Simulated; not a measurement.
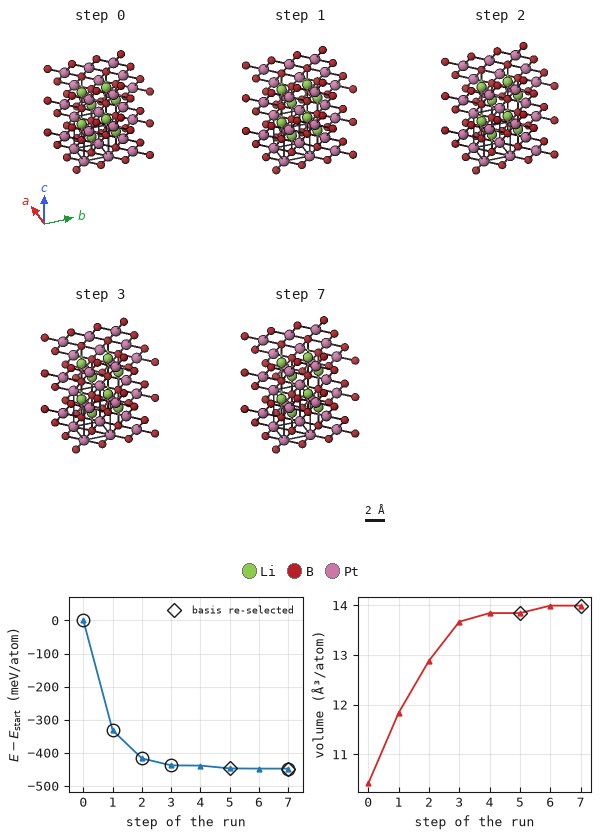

Frames of a relaxation of crystalline LiBPt (a generated structure, set up in P4/mmm) (coarse preliminary run), marked on the history of the run. A ball-and-stick model of the cell of the calculation, repeated 2 × 2 × 2 with one cell outlined, seen from a free direction.

Computed with an electronic-structure code, DFT PBE, scalar-relativistic, plane waves, PAW.

Input
```yaml
crystal:
  lattice:
    - [2.81253254, 0.0, 0.0]
    - [0.0, 2.81253254, 0.0]
    - [0.0, 0.0, 3.95076314]
  atoms:
    - { symbol: Li, position: [0.5, 0.5, 0.5] }
    - { symbol: B, position: [0.5, 0.5, 0.0] }
    - { symbol: Pt, position: [0.0, 0.0, 0.0] }
basis:
  ecutwfc: 420
kpoints:
  mp_grid: { grid: [6, 6, 4] }
hamiltonian:
  xc: pbe
scf:
  occupations: { method: gaussian, width: 0.1 }
  lower_state_search: "off"
output:
  forces: true
  stress: true
  eigenvalues: true
relax:
  adjacent_minimum: "off"
  f_tol: 0.04
  max_steps: 70
  cell: { stress_tol: 0.4 }
```

Command:
```bash
dft run input.yaml --threads 1 --pin off --max-ram 2560MiB --backend cpu --events-out ev --progress --plain --runs-dir out
```

**Describe the path.**

The atoms keep their places relative to the cell (all moves are under 0.005 Å). Cell: a = b 2.813 → 3.041 Å (+8.1 %), c 3.951 → 4.539 Å (+14.9 %). Volume +34.3 %. Some distances before and after: Li1–B2 1.975 → 2.269 Å, B2–Pt3 1.989 → 2.151 Å. The space group stays P4/mmm (No. 123). Over 5 accepted moves (7 points after the start) the energy falls by 448 meV per atom. All forces vanish by symmetry, so only the cell relaxes. Pressure: 56.03 GPa at the start and 0.21 GPa at the end. The SCF was repeated twice at an unchanged geometry on a basis and grid sized afresh for the cell, which shifted the energy by 8.5 meV per atom at most. Energy changes below include the shifts from bases selected anew. From step 0 to 1: volume +13.6 %, energy −332 meV per atom. From step 1 to 2: volume +8.9 %, energy −84.6 meV per atom. From step 2 to 3: volume +6.1 %, energy −21.1 meV per atom. From step 3 to 7: volume +2.4 %, energy −9.8 meV per atom.

```tsv
step	E − E(0), meV/atom	pressure, GPa	volume, Å³/atom	note
0	0.00	56.03	10.417	
1	-331.98	19.74	11.838	
2	-416.60	6.98	12.886	
3	-437.74	0.90	13.671	
4	-438.37	0.12	13.844	
5	-446.89	1.00	13.844	same geometry, new basis
6	-447.48	0.21	13.994	
7	-447.55	0.21	13.994	same geometry, new basis
```

Limits of the set-up: the k-point mesh may be coarse for a cell with partly filled bands.

The PBE cell relaxation behind this (3 atoms in its input) took 7 s (wall time) on one thread of Intel Xeon 6975P-C (Granite Rapids), with a peak memory of 0.38 GiB. The host was shared with other jobs. The program was a development build.
